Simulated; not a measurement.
# Nudged elastic band, with input and output: SiPH6

- system: SiPH6, multiplicity 2
- method: UKS PBE0/def2-SVP

It belongs to a series of runs on one base structure; here: band between the two ends. Figures and captions count atoms from 1; the log counts them from 0 in places.

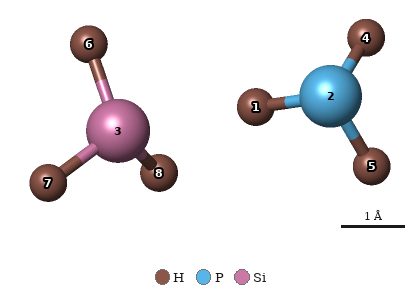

The starting structure (ball-and-stick view, seen at a tilt; atoms are numbered from 1 in the order of the input). Bond lengths as drawn: H–P 1.43 Å and H–Si 1.49 Å.

## Input
```yaml
crystal:
  periodic: [false, false, false]
  atoms:
    - { symbol: H, position_ang: [0.686556, 0.214482, 1.08664] }
    - { symbol: P, position_ang: [1.673727, 0.933849, 1.833549] }
    - { symbol: Si, position_ang: [-1.337595, -0.928363, -1.046354] }
    - { symbol: H, position_ang: [1.217435, 2.202535, 1.360639] }
    - { symbol: H, position_ang: [2.652219, 0.816743, 0.799036] }
    - { symbol: H, position_ang: [-2.635974, -0.239763, -0.782962] }
    - { symbol: H, position_ang: [-1.449706, -2.404055, -0.849146] }
    - { symbol: H, position_ang: [-0.806663, -0.59543, -2.401503] }
magnetization:
  spin_polarized: true
  initial_magnetization: 1
basis:
  gaussian: { orbitals: def2-SVP }
hamiltonian:
  xc: pbe0
neb:
  order_check: false
  images: 5
  f_tol: 0.03
  max_iterations: 60
  final_atoms:
    - { symbol: H, position_ang: [-0.24359993, -0.4101985, 0.24554632] }
    - { symbol: P, position_ang: [1.8733597, 1.09535155, 1.95460626] }
    - { symbol: Si, position_ang: [-1.18165641, -0.85658215, -0.83017493] }
    - { symbol: H, position_ang: [1.30188671, 2.27457083, 1.37471021] }
    - { symbol: H, position_ang: [2.7283215, 0.90802509, 0.82005246] }
    - { symbol: H, position_ang: [-2.50001169, -0.17955394, -0.6514829] }
    - { symbol: H, position_ang: [-1.36405767, -2.33586784, -0.75016218] }
    - { symbol: H, position_ang: [-0.61424321, -0.49574704, -2.16319623] }
  initial_path:
    images:
      - { positions_ang: [[0.686556, 0.214482, 1.08664], [1.673727, 0.933849, 1.833549], [-1.337595, -0.928363, -1.046354], [1.217435, 2.202535, 1.360639], [2.652219, 0.816743, 0.799036], [-2.635974, -0.239763, -0.782962], [-1.449706, -2.404055, -0.849146], [-0.806663, -0.59543, -2.401503]] }
      - { positions_ang: [[0.52257108, 0.12410549, 0.89128757], [1.57901705, 0.86801451, 1.76362202], [-1.23089106, -0.85767654, -0.95119214], [1.12372772, 2.1202626, 1.28298778], [2.5433034, 0.75529936, 0.73276677], [-2.51361922, -0.16845766, -0.68453289], [-1.33161231, -2.32012066, -0.74627515], [-0.69249767, -0.52142911, -2.28876495]] }
      - { positions_ang: [[0.35858616, 0.03372898, 0.69593513], [1.4843071, 0.80218003, 1.69369503], [-1.12418711, -0.78699007, -0.85603028], [1.03002044, 2.03799021, 1.20533657], [2.43438779, 0.69385572, 0.66649753], [-2.39126443, -0.09715232, -0.58610379], [-1.21351862, -2.23618632, -0.6434043], [-0.57833233, -0.44742823, -2.1760269]] }
      - { positions_ang: [[0.19460124, -0.05664753, 0.5005827], [1.38959715, 0.73634554, 1.62376805], [-1.01748317, -0.71630361, -0.76086842], [0.93631316, 1.95571781, 1.12768535], [2.32547219, 0.63241208, 0.6002283], [-2.26890965, -0.02584697, -0.48767468], [-1.09542494, -2.15225198, -0.54053344], [-0.464167, -0.37342734, -2.06328885]] }
      - { positions_ang: [[0.04853419, -0.17449785, 0.41557057], [1.55085134, 0.85601421, 1.73404745], [-1.07220758, -0.76306312, -0.78397059], [1.05817101, 2.06200215, 1.21002697], [2.45975529, 0.72428309, 0.67350302], [-2.34594366, -0.07708263, -0.54227742], [-1.18496918, -2.21345727, -0.61040969], [-0.5141924, -0.41420058, -2.09659131]] }
      - { positions_ang: [[-0.09753287, -0.29234817, 0.33055844], [1.71210552, 0.97568288, 1.84432685], [-1.126932, -0.80982264, -0.80707276], [1.18002886, 2.16828649, 1.29236859], [2.5940384, 0.81615409, 0.74677774], [-2.42297768, -0.12831829, -0.59688016], [-1.27451342, -2.27466256, -0.68028593], [-0.56421781, -0.45497381, -2.12989377]] }
      - { positions_ang: [[-0.24359993, -0.4101985, 0.24554632], [1.8733597, 1.09535155, 1.95460626], [-1.18165641, -0.85658215, -0.83017493], [1.30188671, 2.27457083, 1.37471021], [2.7283215, 0.90802509, 0.82005246], [-2.50001169, -0.17955394, -0.6514829], [-1.36405767, -2.33586784, -0.75016218], [-0.61424321, -0.49574704, -2.16319623]] }
```

Hardware: 2 threads of Arm Neoverse V1, 24 GiB of memory available, shared host.

Launch command:
```bash
dft run input.yaml --threads 2 --pin off --max-ram 3072MiB --backend cpu --events-out ev --progress --plain --runs-dir out
```

## Log
```
Engine: dft, aarch64-unknown-linux-gnu
Functional definition: PBE0
  parameter a = 0.25
  parameter kappa = 0.804
  parameter beta = 0.06672455060314922
  exchange = (1 - a)*pbe_x(kappa = kappa, mu = beta*pi^2/3) + a*exact_x
  correlation = pbe_c(beta = beta)
678 factors; integrals over basis functions are off by at most 2.4e-4 eV
mean field evaluation 1: about -17249.0147 eV, gradient 6.8e0 eV
mean field evaluation 2: about -17249.3110 eV, gradient 3.5e0 eV
mean field evaluation 4: about -17249.3959 eV, gradient 1.9e-1 eV
mean field evaluation 8: about -17249.3954 eV, gradient 3.3e-3 eV
mean field -17249.39538259 eV, -633.9035882500 hartree, gradient 1.3e-5 eV, S^2 0.752502; 0 other end points of the search recorded, 0 dependent functions left out
the calculation of the forces begins
reference -17249.39540893 eV, -633.9035892180 hartree; 18, 17 occupied and 48, 49 virtual orbitals, 678 factors
678 factors; integrals over basis functions are off by at most 8.9e-4 eV
mean field evaluation 16: about -17249.6989 eV, gradient 1.9e0 eV
mean field -17249.72677563 eV, -633.9157667197 hartree, gradient 4.2e-5 eV, S^2 0.755114; 0 other end points of the search recorded, 0 dependent functions left out
[... from here on the field's lines of each further geometry are left out, up to the last ...]
NEB iter   1: max|band force component| = 1.856e0 eV/Å  barrier→ = 0.3577 eV  barrier← = 0.6891 eV  Δτ_max = 0.1877 Å  (170 SCF iters)
NEB iter   2: max|band force component| = 5.482e-1 eV/Å  barrier→ = 0.1171 eV  barrier← = 0.4485 eV  Δτ_max = 0.1049 Å  (133 SCF iters)
NEB iter   3: max|band force component| = 8.195e-1 eV/Å  barrier→ = 0.1495 eV  barrier← = 0.4809 eV  Δτ_max = 0.0514 Å  (129 SCF iters)
NEB iter   4: max|band force component| = 2.109e-1 eV/Å  barrier→ = 0.1089 eV  barrier← = 0.4403 eV  CI = image 3  Δτ_max = 0.1053 Å  (121 SCF iters)
NEB iter   5: max|band force component| = 1.559e-1 eV/Å  barrier→ = 0.0781 eV  barrier← = 0.4095 eV  CI = image 3  Δτ_max = 0.0896 Å  (128 SCF iters)
NEB iter   6: max|band force component| = 8.583e-2 eV/Å  barrier→ = 0.0834 eV  barrier← = 0.4148 eV  CI = image 3  Δτ_max = 0.1040 Å  (121 SCF iters)
the calculation of the forces begins
reference -17249.72198157 eV, -633.9155905411 hartree; 18, 17 occupied and 48, 49 virtual orbitals, 678 factors
678 factors; integrals over basis functions are off by at most 8.7e-4 eV
mean field -17249.31269507 eV, -633.9005495399 hartree, gradient 2.4e-5 eV, S^2 0.758235; 1 other end points of the search recorded, 0 dependent functions left out
the calculation of the forces begins
reference -17249.31271893 eV, -633.9005504168 hartree; 18, 17 occupied and 48, 49 virtual orbitals, 678 factors
NEB iter   7: max|band force component| = 1.925e-2 eV/Å  barrier→ = 0.0827 eV  barrier← = 0.4141 eV  CI = image 3  Δτ_max = 0.0000 Å  (245 SCF iters)
```

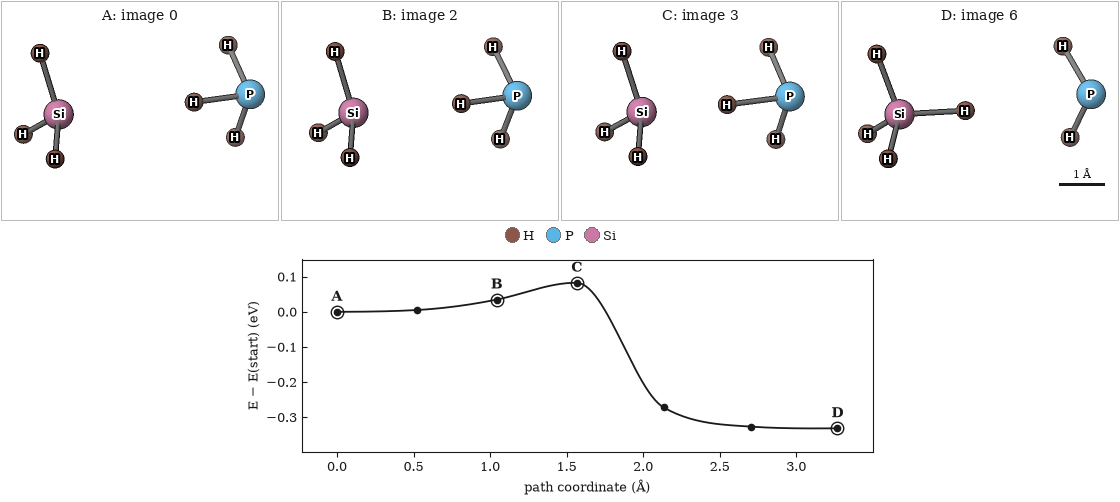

Images of the last band (counted from 0; ball-and-stick, seen at a tilt) above the energy along the path; the line is a cubic interpolation that uses the forces. The highest image is number 3, 0.083 eV above the start and 0.414 eV above the end (the climbing image); the end lies 0.331 eV below the start. The path is 3.27 Å long. The band converged in 7 iterations.

```
Total energy: -17249.31271893 eV, -633.9005504168 hartree
Atom 0 at     0.285875    -0.010261     0.648189 Å, force    -0.013297     0.000032    -0.005147 eV/Å
Atom 1 at     1.316511     0.689125     1.564337 Å, force     0.021033     0.010571     0.006761 eV/Å
Atom 2 at    -0.975252    -0.692698    -0.732053 Å, force    -0.019293    -0.018260    -0.011076 eV/Å
Atom 3 at     0.892241     1.976954     1.109208 Å, force     0.002957    -0.005280    -0.001158 eV/Å
Atom 4 at     2.323349     0.589165     0.553576 Å, force    -0.000441     0.005499     0.005750 eV/Å
Atom 5 at    -2.287122    -0.017121    -0.492522 Å, force     0.009799    -0.003346    -0.002197 eV/Å
Atom 6 at    -1.101574    -2.171991    -0.557148 Å, force    -0.001412     0.009752    -0.005647 eV/Å
Atom 7 at    -0.454028    -0.363174    -2.093689 Å, force     0.000655     0.001031     0.012712 eV/Å
Dipole moment:     0.004577     0.059065    -0.143427 e Å
this run last wrote the band of iteration 7 to [file]
```

## The last band as extended XYZ (Å, eV, eV/Å)
```
8
Properties=species:S:1:pos:R:3:forces:R:3 image=0 energy=-17249.39538
H     0.6866    0.2145    1.0866   -0.0028  -0.0004  -0.0046
P     1.6737    0.9338    1.8335    0.0143   0.0103   0.0102
Si   -1.3376   -0.9284   -1.0464    0.0008  -0.0010   0.0017
H     1.2174    2.2025    1.3606   -0.0035  -0.0041  -0.0008
H     2.6522    0.8167    0.7990   -0.0044  -0.0032  -0.0005
H    -2.6360   -0.2398   -0.7830   -0.0053   0.0032   0.0007
H    -1.4497   -2.4041   -0.8491   -0.0017  -0.0068  -0.0007
H    -0.8067   -0.5954   -2.4015    0.0027   0.0021  -0.0060
8
Properties=species:S:1:pos:R:3:forces:R:3 image=1 energy=-17249.39013
H     0.5798    0.0945    1.1328    0.0051   0.0000   0.0126
P     1.5985    0.8952    1.7477    0.0113   0.0104   0.0039
Si   -1.2163   -0.8460   -0.9617   -0.0050  -0.0062  -0.0011
H     1.0632    2.1082    1.2150    0.0038   0.0035   0.0032
H     2.4951    0.7208    0.6490    0.0046   0.0029   0.0029
H    -2.5099   -0.1491   -0.6958   -0.0064  -0.0031  -0.0065
H    -1.3378   -2.3229   -0.7784   -0.0097  -0.0053  -0.0102
H    -0.6727   -0.5006   -2.3087   -0.0037  -0.0022  -0.0048
8
Properties=species:S:1:pos:R:3:forces:R:3 image=2 energy=-17249.36041
H     0.4450    0.0457    0.9133    0.0186   0.0016   0.0453
P     1.4491    0.7866    1.6492    0.0245   0.0189   0.0140
Si   -1.1005   -0.7714   -0.8543   -0.0259  -0.0207  -0.0199
H     0.9679    2.0378    1.1539    0.0167   0.0121   0.0051
H     2.4024    0.6491    0.5936    0.0149   0.0156   0.0067
H    -2.3946   -0.0755   -0.5895   -0.0149  -0.0088  -0.0162
H    -1.2160   -2.2479   -0.6668   -0.0220  -0.0118  -0.0232
H    -0.5533   -0.4244   -2.1994   -0.0118  -0.0069  -0.0118
8
Properties=species:S:1:pos:R:3:forces:R:3 image=3 energy=-17249.31270
H     0.2859   -0.0103    0.6482   -0.0133   0.0000  -0.0051
P     1.3165    0.6891    1.5643    0.0210   0.0106   0.0068
Si   -0.9753   -0.6927   -0.7321   -0.0193  -0.0183  -0.0111
H     0.8922    1.9770    1.1092    0.0030  -0.0053  -0.0012
H     2.3233    0.5892    0.5536   -0.0004   0.0055   0.0057
H    -2.2871   -0.0171   -0.4925    0.0098  -0.0033  -0.0022
H    -1.1016   -2.1720   -0.5571   -0.0014   0.0098  -0.0056
H    -0.4540   -0.3632   -2.0937    0.0007   0.0010   0.0127
8
Properties=species:S:1:pos:R:3:forces:R:3 image=4 energy=-17249.66739
H    -0.0049   -0.2004    0.3566   -0.1616  -0.1051  -0.1603
P     1.5412    0.8479    1.7420    0.1160   0.0809   0.0947
Si   -0.9708   -0.6963   -0.7003    0.0158   0.0036   0.0345
H     0.9345    1.9971    1.1385    0.0221   0.0138   0.0103
H     2.3562    0.6219    0.5857    0.0186   0.0187   0.0121
H    -2.2917   -0.0307   -0.4984   -0.0048  -0.0090  -0.0046
H    -1.1180   -2.1751   -0.5648   -0.0143  -0.0047  -0.0105
H    -0.4466   -0.3645   -2.0593    0.0082   0.0018   0.0237
8
Properties=species:S:1:pos:R:3:forces:R:3 image=5 energy=-17249.72196
H    -0.1205   -0.2967    0.2768   -0.0083  -0.0086  -0.0009
P     1.7775    1.0249    1.8949    0.0131   0.0099   0.0085
Si   -1.0757   -0.7735   -0.7711   -0.0030  -0.0035  -0.0001
H     1.0829    2.1014    1.2532    0.0075   0.0069   0.0045
H     2.5067    0.7336    0.6965    0.0085   0.0063   0.0039
H    -2.3948   -0.1030   -0.5764   -0.0071  -0.0030  -0.0051
H    -1.2385   -2.2520   -0.6523   -0.0089  -0.0064  -0.0082
H    -0.5376   -0.4347   -2.1218   -0.0017  -0.0016  -0.0025
8
Properties=species:S:1:pos:R:3:forces:R:3 image=6 energy=-17249.72678
H    -0.2436   -0.4102    0.2455   -0.0038  -0.0010  -0.0059
P     1.8734    1.0954    1.9546    0.0046   0.0040   0.0020
Si   -1.1817   -0.8566   -0.8302    0.0066   0.0032   0.0074
H     1.3019    2.2746    1.3747   -0.0025  -0.0035  -0.0004
H     2.7283    0.9080    0.8201   -0.0032  -0.0024  -0.0003
H    -2.5000   -0.1796   -0.6515   -0.0008  -0.0002  -0.0009
H    -1.3641   -2.3359   -0.7502   -0.0001   0.0003  -0.0003
H    -0.6142   -0.4957   -2.1632   -0.0008  -0.0004  -0.0016
```

## Results in brief

- outcome: converged
- highest image above the start: 0.083 eV
- highest image above the end: 0.414 eV
- wall time: 54 s (CPU time 1.7 min)
- peak memory: 0.15 GiB

Whether the highest image is a saddle point, and of what order, was not checked.
